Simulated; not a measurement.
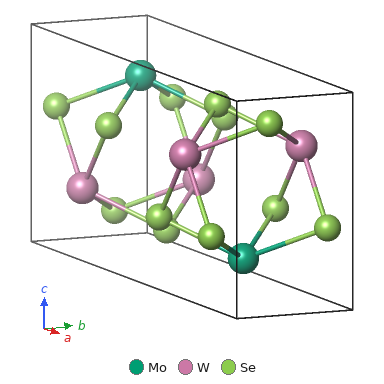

System: MoWSe₄, space group Pmma (No. 51) (cell built by us, not taken from a database). The picture shows the cell.

The given structure:
```xyz
12
Lattice="13.1179 0.0000 0.0000 0.0000 3.3031 0.0000 0.0000 0.0000 5.7227" Properties=species:S:1:pos:R:3 pbc="T T T"
Mo    9.8384    1.6515    0.9605
W     3.2795    0.0000    1.9140
Se   11.5009    0.0000    1.9092
Se    4.9381    1.6515    0.9542
Se    8.1759    0.0000    1.9092
Se    1.6208    1.6515    0.9542
W     9.8384    0.0000    3.8087
Mo    3.2795    1.6515    4.7623
Se   11.4971    1.6515    4.7686
Se    4.9420    0.0000    3.8136
Se    8.1797    1.6515    4.7686
Se    1.6169    0.0000    3.8136
```

Method: Born effective charges by linear response at the zone centre, in units of the proton charge, Cartesian axes of the given cell; DFT, r2SCAN, plane waves, PAW. Level: r2SCAN, no spin polarisation.

```
            setting   value
periodic directions       3
         potentials     PAW
        wave cutoff  500 eV
             k mesh   2×6×4
```

Predict the mean Born effective charge of each atom. The cases: Mo 1; W 1; Se 1; Se 2; Se 3; Se 4; W 2; Mo 2; Se 5; Se 6; Se 7; Se 8.

Mo 1 and Mo 2 share the largest size, 1.49 e, and the charges add up to 0.00 e. Mo 1 and Mo 2 are equally anisotropic; for Mo 1: its diagonal components run from −1.91 to −0.88 e.

```
atom  mean Born effective charge (e)  Born charge xx (e)  Born charge zz (e)
Mo 1                           -1.49              -0.877              -1.914
 W 1                           -0.75              -0.465              -0.743
Se 1                            0.62               0.340               0.777
Se 2                            0.50               0.331               0.551
Se 3                            0.62               0.340               0.777
Se 4                            0.50               0.331               0.551
 W 2                           -0.75              -0.465              -0.743
Mo 2                           -1.49              -0.877              -1.914
Se 5                            0.50               0.331               0.551
Se 6                            0.62               0.340               0.777
Se 7                            0.50               0.331               0.551
Se 8                            0.62               0.340               0.777
```

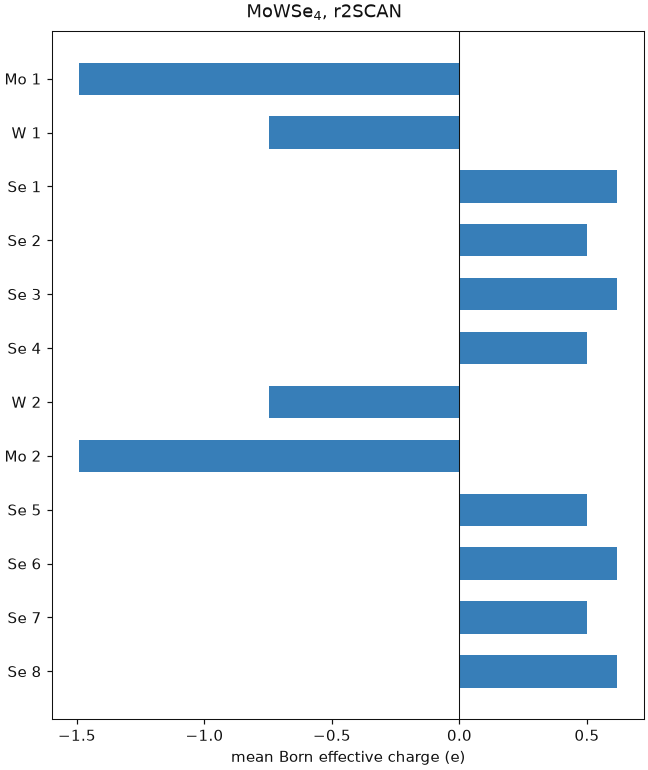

Note: empty bands loosely converged; reference bands not vouched for.

Cost: the run behind this (12 atoms in its input) took 5.7 min (wall time) on one NVIDIA H100 GPU, with 2 threads of AMD EPYC 7R13 (Zen 3). The host was shared, and the program was a development build.
